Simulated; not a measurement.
**CH₂AlBF₂: geometry relaxation**

CH₂AlBF₂, computed with RKS PBE0-D4/def2-SVPD.

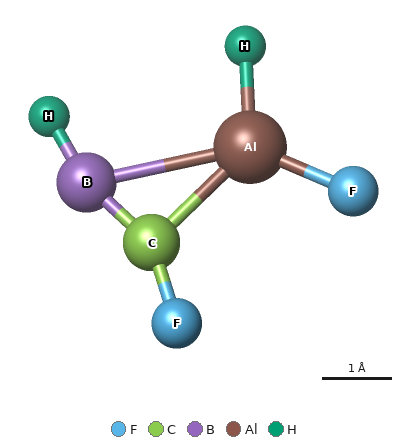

Figure 1. The structure as given in the input (ball-and-stick view, seen at a tilt). Sticks mark near contacts.

### Results in brief

| quantity | value |
| --- | --- |
| outcome | converged |
| total energy | −13758.3907 eV |
| mean-field energy | −13758.2838 eV |
| largest force (length of the vector) at the end | 0.003 eV/Å |
| hardware | 1 thread of Arm Neoverse N1, 98 GiB of memory available, shared host |
| wall time | 87 s |
| peak memory | 0.24 GiB |

### Input
```yaml
crystal:
  periodic: [false, false, false]
  atoms:
    - { symbol: F, position_ang: [1.276239, -1.357575, -1.621217] }
    - { symbol: C, position_ang: [-0.468874, -0.650878, 0.755442] }
    - { symbol: F, position_ang: [-0.519287, -1.956451, 0.990432] }
    - { symbol: B, position_ang: [-0.792911, 0.645444, 1.053893] }
    - { symbol: Al, position_ang: [0.597196, -0.014507, -0.838568] }
    - { symbol: H, position_ang: [-0.887075, 1.831143, 1.031757] }
    - { symbol: H, position_ang: [0.855911, 1.434724, -1.417438] }
basis:
  gaussian: { orbitals: def2-SVPD }
hamiltonian:
  xc: pbe0
  dispersion: d4
output:
  forces: true
relax:
  f_tol: 0.003
  max_steps: 120
```

Launched with:
```bash
dft run input.yaml --threads 1 --pin off --max-ram 2560MiB --backend cpu --events-out ev --progress --plain --runs-dir out
```

### Output
```
The last accepted step is kept in [file] (removed where the run ends without a failure and the disk answers)
Engine: dft, aarch64-unknown-linux-gnu
Functional definition: PBE0
  parameter a = 0.25
  parameter kappa = 0.804
  parameter beta = 0.06672455060314922
  exchange = (1 - a)*pbe_x(kappa = kappa, mu = beta*pi^2/3) + a*exact_x
  correlation = pbe_c(beta = beta)
1071 factors; their error is unknown
mean field evaluation 1: about -13753.7835 eV, gradient 4.7e1 eV
mean field evaluation 2: about -13747.5121 eV, gradient 7.6e1 eV
mean field evaluation 4: about -13758.1525 eV, gradient 2.9e0 eV
mean field evaluation 8: about -13758.2656 eV, gradient 1.7e-1 eV
mean field -13758.26568876 eV, -505.6069383746 hartree, gradient 4.5e-5 eV, S^2 0.000000; 0 other end points of the search recorded, 0 dependent functions left out
the calculation of the forces begins
reference -13758.26572976 eV, -505.6069398811 hartree; 22, 22 occupied and 104, 104 virtual orbitals, 1071 factors
relax step   1: F+E_penalty+E_count = -13758.37091342 eV  Δ(F+E_penalty+E_count) = +0.000e0 eV  max|allowed force component| = 5.913e-1 eV/Å  Δτ_max = 0.0000 Å  (27 SCF iters, accepted)
these checks for a lower state are left out or cut short: starts, cluster_reference, orbital_swaps, neighbouring_geometries, increment
1071 factors; their error is unknown
mean field evaluation 16: about -13758.1865 eV, gradient 2.2e0 eV
mean field -13758.27914264 eV, -505.6074327954 hartree, gradient 1.8e-5 eV, S^2 0.000000; 0 other end points of the search recorded, 0 dependent functions left out
the calculation of the forces begins
reference -13758.27918376 eV, -505.6074343065 hartree; 22, 22 occupied and 104, 104 virtual orbitals, 1071 factors
relax step   2: F+E_penalty+E_count = -13758.38458839 eV  Δ(F+E_penalty+E_count) = -1.367e-2 eV  max|allowed force component| = 2.776e-1 eV/Å  Δτ_max = 0.0206 Å  (33 SCF iters, accepted)
these checks for a lower state are left out or cut short: starts, cluster_reference, orbital_swaps, neighbouring_geometries, increment
1071 factors; their error is unknown
mean field -13758.28175320 eV, -505.6075287317 hartree, gradient 1.9e-5 eV, S^2 0.000000; 0 other end points of the search recorded, 0 dependent functions left out
the calculation of the forces begins
reference -13758.28179438 eV, -505.6075302453 hartree; 22, 22 occupied and 104, 104 virtual orbitals, 1071 factors
relax step   3: F+E_penalty+E_count = -13758.38733777 eV  Δ(F+E_penalty+E_count) = -2.749e-3 eV  max|allowed force component| = 7.582e-2 eV/Å  Δτ_max = 0.0136 Å  (33 SCF iters, accepted)
these checks for a lower state are left out or cut short: starts, cluster_reference, orbital_swaps, neighbouring_geometries, increment
1071 factors; their error is unknown
mean field evaluation 32: about -13758.2821 eV, gradient 1.3e-1 eV
mean field -13758.28218398 eV, -505.6075445627 hartree, gradient 1.8e-5 eV, S^2 0.000000; 0 other end points of the search recorded, 0 dependent functions left out
the calculation of the forces begins
reference -13758.28222509 eV, -505.6075460736 hartree; 22, 22 occupied and 104, 104 virtual orbitals, 1071 factors
relax step   4: F+E_penalty+E_count = -13758.38785843 eV  Δ(F+E_penalty+E_count) = -5.207e-4 eV  max|allowed force component| = 1.871e-1 eV/Å  Δτ_max = 0.0144 Å  (32 SCF iters, accepted)
these checks for a lower state are left out or cut short: starts, cluster_reference, orbital_swaps, neighbouring_geometries, increment
1071 factors; their error is unknown
mean field -13758.28279719 eV, -505.6075670976 hartree, gradient 1.9e-5 eV, S^2 0.000000; 0 other end points of the search recorded, 0 dependent functions left out
the calculation of the forces begins
reference -13758.28283836 eV, -505.6075686105 hartree; 22, 22 occupied and 104, 104 virtual orbitals, 1071 factors
relax step   5: F+E_penalty+E_count = -13758.38856139 eV  Δ(F+E_penalty+E_count) = -7.030e-4 eV  max|allowed force component| = 9.943e-2 eV/Å  Δτ_max = 0.0086 Å  (32 SCF iters, accepted)
these checks for a lower state are left out or cut short: starts, cluster_reference, orbital_swaps, neighbouring_geometries, increment
1071 factors; their error is unknown
mean field -13758.28342035 eV, -505.6075899985 hartree, gradient 1.4e-5 eV, S^2 0.000000; 0 other end points of the search recorded, 0 dependent functions left out
the calculation of the forces begins
reference -13758.28346138 eV, -505.6075915064 hartree; 22, 22 occupied and 104, 104 virtual orbitals, 1071 factors
relax step   6: F+E_penalty+E_count = -13758.39026815 eV  Δ(F+E_penalty+E_count) = -1.707e-3 eV  max|allowed force component| = 4.339e-2 eV/Å  Δτ_max = 0.0353 Å  (31 SCF iters, accepted)
these checks for a lower state are left out or cut short: starts, cluster_reference, orbital_swaps, neighbouring_geometries, increment
1071 factors; their error is unknown
mean field -13758.28375913 eV, -505.6076024485 hartree, gradient 1.9e-5 eV, S^2 0.000000; 0 other end points of the search recorded, 0 dependent functions left out
the calculation of the forces begins
reference -13758.28380026 eV, -505.6076039597 hartree; 22, 22 occupied and 104, 104 virtual orbitals, 1071 factors
relax step   7: F+E_penalty+E_count = -13758.39059157 eV  Δ(F+E_penalty+E_count) = -3.234e-4 eV  max|allowed force component| = 1.037e-2 eV/Å  Δτ_max = 0.0131 Å  (32 SCF iters, accepted)
these checks for a lower state are left out or cut short: starts, cluster_reference, orbital_swaps, neighbouring_geometries, increment
1071 factors; their error is unknown
mean field evaluation 64: about -13758.2838 eV, gradient 1.9e-5 eV
mean field -13758.28377411 eV, -505.6076029988 hartree, gradient 1.9e-5 eV, S^2 0.000000; 0 other end points of the search recorded, 0 dependent functions left out
the calculation of the forces begins
reference -13758.28381522 eV, -505.6076045095 hartree; 22, 22 occupied and 104, 104 virtual orbitals, 1071 factors
relax step   8: F+E_penalty+E_count = -13758.39061193 eV  Δ(F+E_penalty+E_count) = -2.036e-5 eV  max|allowed force component| = 3.141e-3 eV/Å  Δτ_max = 0.0033 Å  (33 SCF iters, accepted)
these checks for a lower state are left out or cut short: starts, cluster_reference, orbital_swaps, neighbouring_geometries, increment
1071 factors; their error is unknown
mean field -13758.28378100 eV, -505.6076032521 hartree, gradient 3.5e-5 eV, S^2 0.000000; 0 other end points of the search recorded, 0 dependent functions left out
the calculation of the forces begins
reference -13758.28382211 eV, -505.6076047628 hartree; 22, 22 occupied and 104, 104 virtual orbitals, 1071 factors
relax step   9: F+E_penalty+E_count = -13758.39061231 eV  Δ(F+E_penalty+E_count) = -3.834e-7 eV  max|allowed force component| = 2.743e-3 eV/Å  Δτ_max = 0.0006 Å  (21 SCF iters, accepted)
```

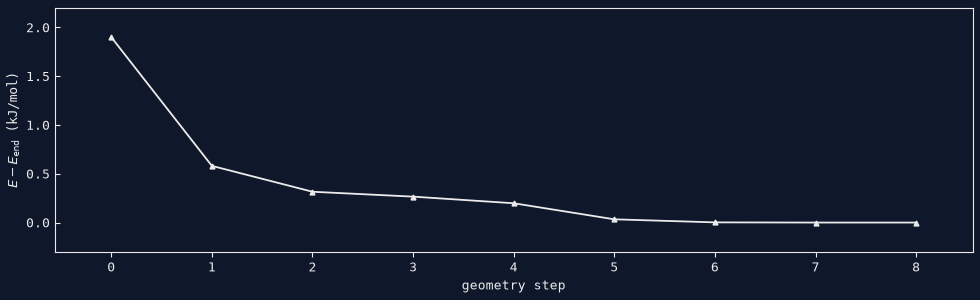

Figure 2. Progress of the relaxation, step by step (the first geometry is step 0 here and step 1 in the log).

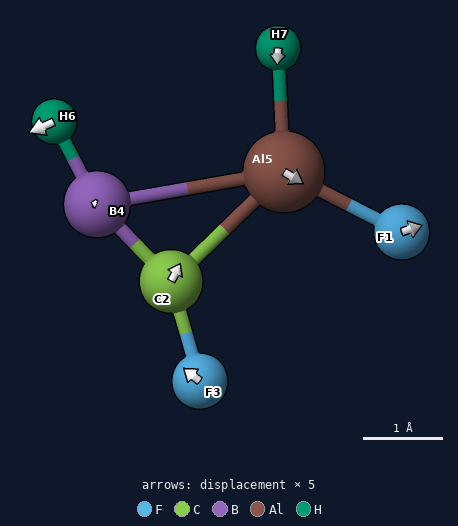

Figure 3. The starting structure with the displacements as white arrows, magnified 5 times (ball-and-stick view, seen on its broad side). The two geometries are laid on each other by the best rigid fit. The energy falls by 1.90 kJ/mol in 8 geometry steps. The largest force component goes from 0.59 to 0.0027 eV/Å. The largest move after the best rigid fit is that of H6, 0.075 Å. Largest moves by element: H 0.075 Å, Al 0.062 Å, F 0.059 Å, C 0.054 Å, B 0.018 Å. Among the contacts that change: B4–Al5 2.439 → 2.501 Å, C2–Al5 2.020 → 1.986 Å, F1–Al5 1.696 → 1.677 Å, Al5–H7 1.582 → 1.572 Å. Among the angles that change: F3–C2–B4 152.1° → 146.5°, B4–C2–Al5 89.9° → 94.6°, C2–Al5–H7 131.6° → 127.3°. (Atoms are counted from 1 in the order of the input.)

```
1071 factors; their error is unknown
mean field -13758.28378100 eV, -505.6076032521 hartree, gradient 3.5e-5 eV, S^2 0.000000; 1 other end points of the search recorded, 0 dependent functions left out
the calculation of the forces begins
reference -13758.28382211 eV, -505.6076047628 hartree; 22, 22 occupied and 104, 104 virtual orbitals, 1071 factors
Total energy: -13758.39065342 eV, -505.6115307411 hartree
Atom 0 at     1.304736    -1.365609    -1.672321 Å, force     0.000016     0.000063     0.000049 eV/Å
Atom 1 at    -0.444830    -0.618090     0.719202 Å, force     0.000150    -0.002743     0.000122 eV/Å
Atom 2 at    -0.531841    -1.905654     1.012848 Å, force     0.000276     0.000809    -0.000567 eV/Å
Atom 3 at    -0.803708     0.657062     1.061353 Å, force     0.000049     0.001971    -0.000269 eV/Å
Atom 4 at     0.617695    -0.066051    -0.865469 Å, force    -0.000078     0.000228     0.000100 eV/Å
Atom 5 at    -0.933332     1.833405     1.090533 Å, force    -0.000251     0.000244     0.000358 eV/Å
Atom 6 at     0.852480     1.396837    -1.391845 Å, force    -0.000162    -0.000572     0.000207 eV/Å
Dipole moment:    -0.165984     0.508843     0.169147 e Å
```

### Trajectory as extended XYZ (Å, eV, eV/Å), 9 frames, from step=1 to step=9
```
7
Properties=species:S:1:pos:R:3:forces:R:3 step=1 energy=-13758.37091
F     1.2762   -1.3576   -1.6212   -0.1852   0.4092   0.2143
C    -0.4689   -0.6509    0.7554   -0.0369   0.1534   0.0288
F    -0.5193   -1.9565    0.9904    0.0150   0.5913  -0.0857
B    -0.7929    0.6454    1.0539    0.0993  -0.4559  -0.0907
Al    0.5972   -0.0145   -0.8386    0.1351  -0.4185  -0.1619
H    -0.8871    1.8311    1.0318    0.0077  -0.1473   0.0144
H     0.8559    1.4347   -1.4174   -0.0349  -0.1322   0.0808
7
Properties=species:S:1:pos:R:3:forces:R:3 step=2 energy=-13758.38459
F     1.2825   -1.3546   -1.6233   -0.1252   0.2417   0.1337
C    -0.4704   -0.6414    0.7482    0.0609  -0.0640  -0.0642
F    -0.5154   -1.9387    0.9866   -0.0159   0.1741  -0.0082
B    -0.7910    0.6448    1.0526    0.0022  -0.0199  -0.0096
Al    0.5933   -0.0254   -0.8428    0.0976  -0.2776  -0.0788
H    -0.8868    1.8262    1.0369   -0.0078  -0.0427   0.0161
H     0.8488    1.4209   -1.4040   -0.0118  -0.0116   0.0109
7
Properties=species:S:1:pos:R:3:forces:R:3 step=3 energy=-13758.38734
F     1.2713   -1.3520   -1.6289    0.0016   0.0159   0.0113
C    -0.4574   -0.6373    0.7495    0.0326  -0.0063  -0.0758
F    -0.5161   -1.9311    0.9838   -0.0090  -0.0368   0.0433
B    -0.7930    0.6452    1.0469   -0.0197   0.0431   0.0300
Al    0.6035   -0.0320   -0.8373   -0.0121  -0.0419  -0.0256
H    -0.8955    1.8241    1.0368   -0.0045   0.0087   0.0112
H     0.8484    1.4149   -1.3964    0.0111   0.0174   0.0057
7
Properties=species:S:1:pos:R:3:forces:R:3 step=4 energy=-13758.38786
F     1.2744   -1.3560   -1.6305    0.0105   0.0023  -0.0080
C    -0.4561   -0.6343    0.7418    0.0281  -0.1272  -0.0379
F    -0.5152   -1.9287    0.9869   -0.0065   0.0367   0.0172
B    -0.7918    0.6465    1.0457   -0.0615   0.1871   0.0663
Al    0.6031   -0.0366   -0.8427    0.0093  -0.0248  -0.0330
H    -0.9031    1.8283    1.0482    0.0130  -0.0901  -0.0039
H     0.8499    1.4127   -1.3950    0.0070   0.0161  -0.0006
7
Properties=species:S:1:pos:R:3:forces:R:3 step=5 energy=-13758.38856
F     1.2821   -1.3556   -1.6342    0.0149  -0.0248  -0.0225
C    -0.4609   -0.6333    0.7365    0.0485  -0.0580  -0.0429
F    -0.5154   -1.9256    0.9927   -0.0196   0.0071   0.0138
B    -0.7920    0.6485    1.0481   -0.0496   0.0994   0.0554
Al    0.6006   -0.0413   -0.8491    0.0029   0.0114   0.0071
H    -0.9042    1.8283    1.0552    0.0067  -0.0410  -0.0084
H     0.8509    1.4108   -1.3948   -0.0038   0.0059  -0.0025
7
Properties=species:S:1:pos:R:3:forces:R:3 step=6 energy=-13758.39027
F     1.2988   -1.3668   -1.6632    0.0075   0.0078  -0.0123
C    -0.4451   -0.6198    0.7194   -0.0245   0.0367   0.0301
F    -0.5270   -1.9085    1.0064   -0.0043  -0.0035   0.0059
B    -0.8042    0.6555    1.0622    0.0268  -0.0301  -0.0338
Al    0.6155   -0.0609   -0.8635   -0.0071  -0.0434   0.0179
H    -0.9263    1.8331    1.0808   -0.0105  -0.0045   0.0152
H     0.8495    1.3993   -1.3878    0.0122   0.0371  -0.0231
7
Properties=species:S:1:pos:R:3:forces:R:3 step=7 energy=-13758.39059
F     1.3026   -1.3675   -1.6701    0.0024   0.0030  -0.0037
C    -0.4447   -0.6179    0.7193    0.0047  -0.0104  -0.0054
F    -0.5301   -1.9060    1.0111   -0.0009   0.0086  -0.0002
B    -0.8034    0.6572    1.0605   -0.0044   0.0032   0.0064
Al    0.6179   -0.0652   -0.8658   -0.0052   0.0021   0.0072
H    -0.9343    1.8334    1.0912    0.0020  -0.0007  -0.0030
H     0.8532    1.3979   -1.3920    0.0013  -0.0058  -0.0014
7
Properties=species:S:1:pos:R:3:forces:R:3 step=8 energy=-13758.39061
F     1.3045   -1.3657   -1.6722   -0.0001   0.0004   0.0002
C    -0.4448   -0.6180    0.7192   -0.0003  -0.0031   0.0009
F    -0.5316   -1.9056    1.0127    0.0003   0.0005  -0.0005
B    -0.8039    0.6570    1.0615    0.0003   0.0020  -0.0006
Al    0.6177   -0.0660   -0.8655    0.0008   0.0001  -0.0011
H    -0.9337    1.8333    1.0908   -0.0003   0.0009   0.0004
H     0.8529    1.3968   -1.3922   -0.0006  -0.0007   0.0008
7
Properties=species:S:1:pos:R:3:forces:R:3 step=9 energy=-13758.39061
F     1.3047   -1.3656   -1.6723    0.0000   0.0001   0.0000
C    -0.4448   -0.6181    0.7192    0.0001  -0.0027   0.0001
F    -0.5318   -1.9057    1.0128    0.0003   0.0008  -0.0006
B    -0.8037    0.6571    1.0614    0.0000   0.0020  -0.0003
Al    0.6177   -0.0661   -0.8655   -0.0001   0.0002   0.0001
H    -0.9333    1.8334    1.0905   -0.0003   0.0002   0.0004
H     0.8525    1.3968   -1.3918   -0.0002  -0.0006   0.0002
```
